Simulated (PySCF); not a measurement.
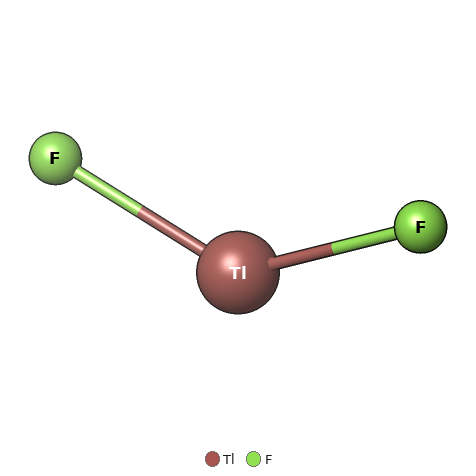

The species is neutral and a spin doublet. The computed structure is the end point of a PBE0/def2-TZVP with core potentials optimisation.

Describe the molecule.

Formula TlF2. This geometry has C2v symmetry. It is an open-shell species. Coordination: 1 Tl bent.

More results for the same structure follow; atom numbers are the same in all pictures, views and colours differ.

## Shape

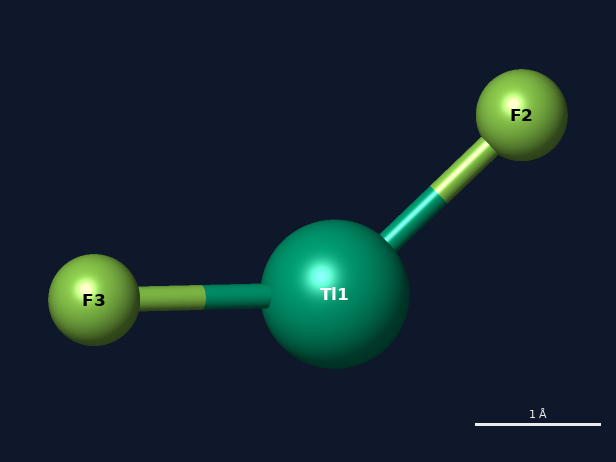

Numbered structure.

Estimate the angles F2–Tl1–F3.

```json
{"angle": "F2–Tl1–F3", "degrees": "134.2"}
```

## Electronic properties

Method: UKS-based PBE0, Tl def2-TZVP with ECP60, F def2-TZVP; scalar-relativistic core potentials; density fitting (PySCF 2.14.0).

Computed properties:

- dipole moment: 2.42 D
- HOMO energy (Kohn–Sham orbital): −8.11 eV
- ⟨S²⟩ of the determinant: 0.758
- mean static polarisability: 38.8 bohr³
- ideal-gas entropy at 298 K (rigid rotor, harmonic): 303.7 J/(mol K)
- harmonic zero-point energy: 5.9 kJ/mol

## Thermal motion

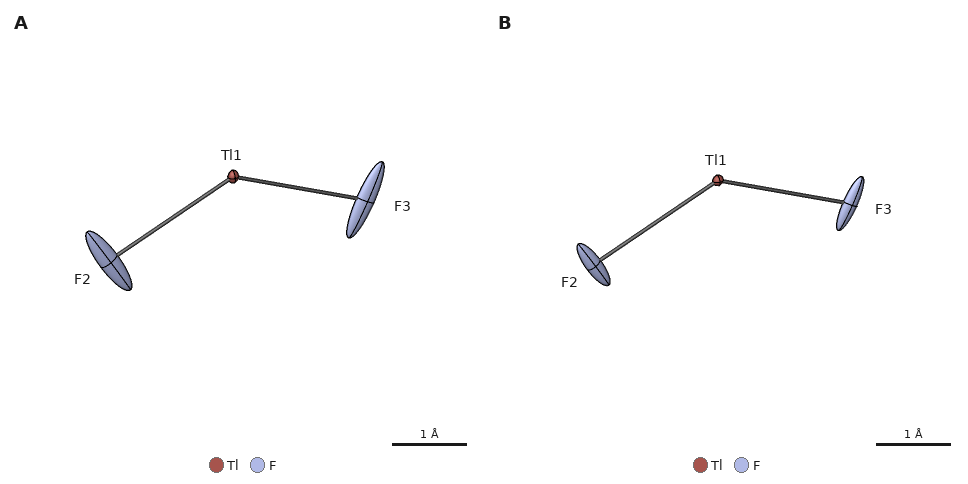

Displacement ellipsoids at the 50 % level, scaled by 1.5, from the internal vibrations of the free molecule (harmonic, no overall translation or rotation; no half-axis is drawn under 0.075 Å). Vibrations computed with UKS-based PBE0, Tl def2-TZVP with ECP60, F def2-TZVP; scalar-relativistic core potentials; density fitting (PySCF 2.14.0). One panel is for 298 K, the other for 600 K.

Question: Which panel is for 600 K?

Answer: A.

Question: How much does the mean-square displacement of F2 grow, and why?

Answer: U_eq goes from 0.0110 to 0.0216 Å², a factor of 2.0. Modes below kT (417 cm⁻¹ at 600 K) grow about in proportion to T, and the lowest lies at 73 cm⁻¹; the mean-square amplitude of a mode is its zero-point value times coth(ħω/2kT), which comes close to 1 only above about 3kT.

## Spin distribution

The questions are on Mulliken spin populations. Method: UKS-based PBE0, Tl def2-TZVP with ECP60, F def2-TZVP; scalar-relativistic core potentials; density fitting (PySCF 2.14.0).

List the Mulliken spin populations.

```json
{"atom": "Tl1", "value (e)": "0.50"}
{"atom": "F2", "value (e)": "0.25"}
{"atom": "F3", "value (e)": "0.25"}
```

## Vibrations

Harmonic vibrations computed with UKS-based PBE0, Tl def2-TZVP with ECP60, F def2-TZVP; scalar-relativistic core potentials; density fitting (PySCF 2.14.0) at a stationary point of the same level.

Question: List the wavenumbers.

Answer: 3 modes: 73, 444, 464 cm⁻¹.

Mulliken values depend strongly on the basis set.

Time and hardware: the PySCF run behind this (3 atoms in its input) needed 2.1 min of wall time on 2 threads of Intel Xeon at 2.7 GHz. The host was shared with other jobs.
